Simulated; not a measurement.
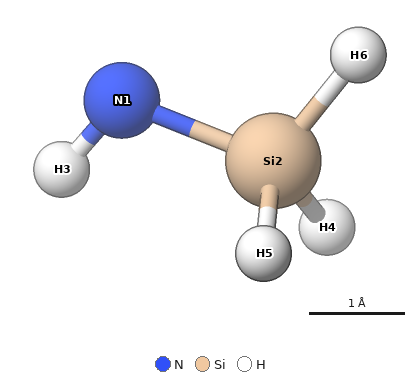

Fig. 1: The structure as given in the input (ball-and-stick view, seen at a tilt; atoms are numbered from 1 in the order of the input). Bond lengths as drawn: H–N 1.02 Å, H–Si 1.48 to 1.49 Å and N–Si 1.75 Å.

## Single-point calculation of SiNH$_{4}$

- system: SiNH$_{4}$, multiplicity 4
- method: PBE0/STO-3G, UKS

The geometry is that of the parent species in another charge or spin state. The geometry comes from this level: PBE0-D4/def2-TZVP.

Input file
```yaml
crystal:
  periodic: [false, false, false]
  atoms:
    - {symbol: N, position_ang: [0.592100, -0.835200, 0.909500]}
    - {symbol: Si, position_ang: [-0.203700, 0.347600, -0.110000]}
    - {symbol: H, position_ang: [0.922800, -1.640700, 0.372700]}
    - {symbol: H, position_ang: [-1.310600, -0.282300, -0.885500]}
    - {symbol: H, position_ang: [0.789500, 0.911800, -1.068900]}
    - {symbol: H, position_ang: [-0.748100, 1.434800, 0.736200]}
basis:
  gaussian:
    orbitals: STO-3G
magnetization:
  spin_polarized: true
  initial_magnetization: 3
hamiltonian:
  xc: pbe0
accuracy: high
```

Run as:
```bash
dft run molecule.yaml --threads 1 --pin off --max-ram 2610MiB --events-out events.jsonl --progress --plain --runs-dir runs
```

The program's output
```
Functional definition: PBE0
  name "PBE0"
  parameter a = 0.25
  parameter kappa = 0.804
  parameter beta = 0.06672455060314922
  exchange = (1 - a)*pbe_x(kappa = kappa, mu = beta*pi^2/3) + a*exact_x
  correlation = pbe_c(beta = beta)
314 factors; integrals over basis functions are off by at most 1.1e-8 eV
mean field evaluation 1: about -9303.5638 eV, gradient 8.7e0 eV
mean field evaluation 2: about -9304.2429 eV, gradient 7.1e0 eV
mean field evaluation 4: about -9304.8823 eV, gradient 8.7e-1 eV
mean field evaluation 8: about -9304.9176 eV, gradient 4.2e-2 eV
mean field evaluation 16: about -9304.9176 eV, gradient 1.0e-5 eV
mean field -9304.91763146 eV, -341.9494158563 hartree, gradient 9.6e-8 eV, S^2 3.751557; 0 other end points of the search recorded, 0 dependent functions left out
reference -9304.91763281 eV, -341.9494159062 hartree; 14, 11 occupied and 4, 7 virtual orbitals, 314 factors
Total energy: -9304.91763281 eV, -341.9494159062 hartree
```

Results in brief

| quantity | value |
| --- | --- |
| outcome | converged |
| total energy | −341.949416 hartree |
| basis functions | 18 |
| ⟨S²⟩ | 3.752 |
| SCF solution under orbital rotations | stable |
| hardware | 1 thread of Arm Neoverse V1, 24 GiB of memory available, shared host |
| wall time | 2 s |
| peak memory | 0.13 GiB |
